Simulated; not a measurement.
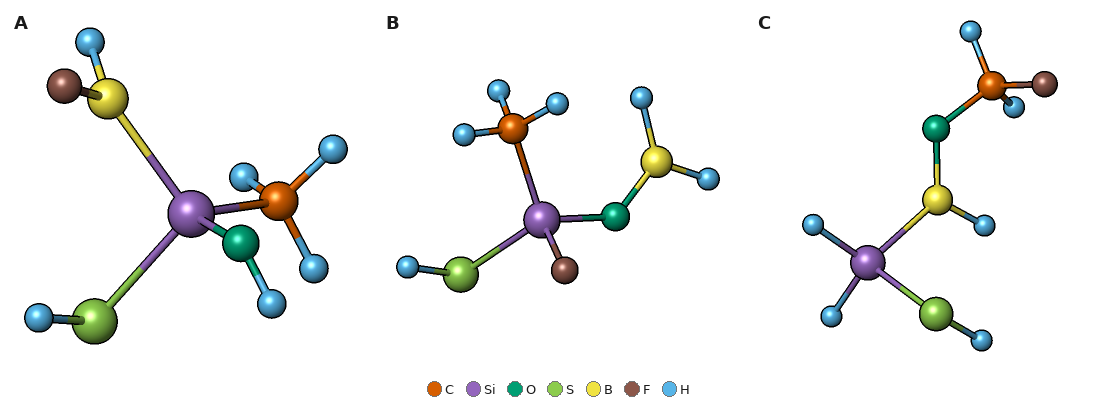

```sh
dft run in.yaml --threads 2 --pin off --events-out ev --progress --plain --max-ram 22528MiB --backend cuda --devices 0, --max-vram 18GiB
```

```yaml
crystal:
  periodic: [false, false, false]
  atoms:
    - {symbol: B, position_ang: [-2.073096, 0.418156, 0.825704]}
    - {symbol: O, position_ang: [-0.986566, 1.064154, 0.355198]}
    - {symbol: Si, position_ang: [0.510464, 0.609945, -0.142721]}
    - {symbol: C, position_ang: [0.886223, -1.172889, 0.141909]}
    - {symbol: F, position_ang: [1.536911, 1.465984, 0.721203]}
    - {symbol: S, position_ang: [0.581488, 1.207713, -2.173051]}
    - {symbol: H, position_ang: [-2.053982, -0.777416, 0.959590]}
    - {symbol: H, position_ang: [-3.039481, 1.069456, 1.100453]}
    - {symbol: H, position_ang: [1.896361, -1.406147, -0.202673]}
    - {symbol: H, position_ang: [0.183858, -1.811187, -0.396559]}
    - {symbol: H, position_ang: [0.828699, -1.409576, 1.207226]}
    - {symbol: H, position_ang: [1.806020, 0.686506, -2.362178]}
basis:
  gaussian: {orbitals: def2-TZVPP}
correlation: {method: ccsd_t}
```

> Which panel shows the molecule in this file?

B. The file holds CH6BFOSSi, `BO[Si@](C)(F)S`.

Run times: 3 timed runs behind this (inputs of 12 atoms) took 3.8 to 75 s of wall time each, on 2 threads of AMD EPYC 7R13, plus one NVIDIA H100 GPU for 2 of the runs. Of these: CCSD(T)/def2-TZVPP single point, 3.8 s on one NVIDIA H100 GPU, with 2 threads. The hosts and some GPUs were shared, and the program was a development build.
